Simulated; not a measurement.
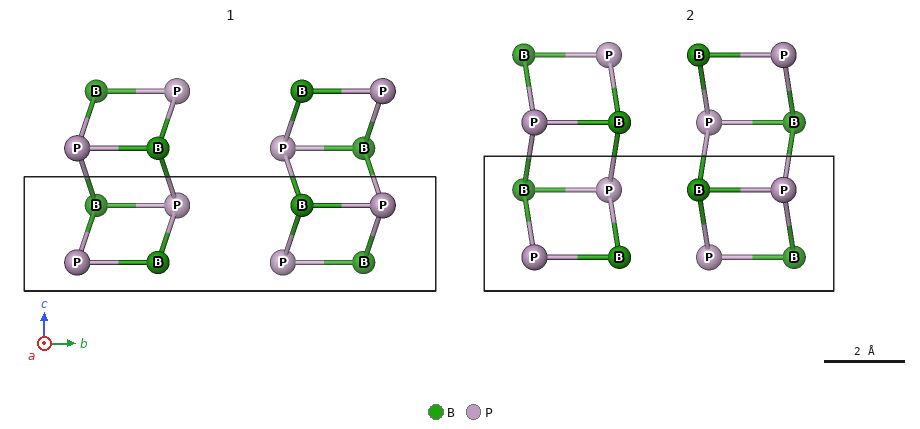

Two geometries of a crystal of BP (built on the TlCl-63 type type), drawn at one scale. One is the start of a relaxation, the other its converged end. A ball-and-stick model of the conventional cell (2 times the calculation's cell), repeated 1 × 1 × 2 with one cell outlined, seen along the a axis. Lengths and directions refer to the drawn axes.

Method: DFT, PBEsol, plane waves, PAW. Set-up: plane-wave cutoff 420 eV; k-point mesh 8 × 8 × 6; occupations fermi dirac; smearing width 0.03 eV; no spin polarisation; cell and atoms relaxed; force threshold 0.01 eV/Å; at most 120 steps.

Question: Which geometry has the lower energy?

Answer: Structure 1 is the relaxed one. Over 17 accepted moves (21 points after the start) the energy falls by 395 meV per atom. The largest force component goes from 1.2 to 0.0013 eV/Å. Pressure: −19.27 GPa at the start and 0.01 GPa at the end. The line search rejected the trial steps at points 6, 19 of the run. The SCF was repeated twice at an unchanged geometry on a basis and grid sized afresh for the cell, which shifted the energy by 4.1 meV per atom at most. The largest moves relative to the cell, 0.64 Å, are those of B atoms. By element the largest moves are B 0.64 Å, P 0.15 Å. The volume changes by −4.2 %, with a 3.088 → 2.967 Å (−3.9 %), b 8.837 → 10.404 Å (+17.7 %), c 3.411 → 2.888 Å (−15.3 %). Near-neighbour distances that change, for instance: P–P 3.411 → 2.888 Å, B–P 2.316 → 2.126 Å, B–P 2.151 → 2.042 Å. Among the angles between lasting bonds that change: B–P–B 96.6° → 76.8°, P–B–P 83.4° → 103.2°, B–P–B 166.7° → 153.7°. The space group stays Cmcm (No. 63).

The PBEsol relaxation behind this (4 atoms in its input) took 11 s on 2 threads of AMD EPYC 9R45 (Zen 5), with a peak memory of 0.43 GiB. The command was `dft run input.yaml --threads 2 --pin off --max-ram 2211MiB --backend cpu --events-out ev --progress --plain --runs-dir out`. The host was shared, so the time is rough. The program was a development build.
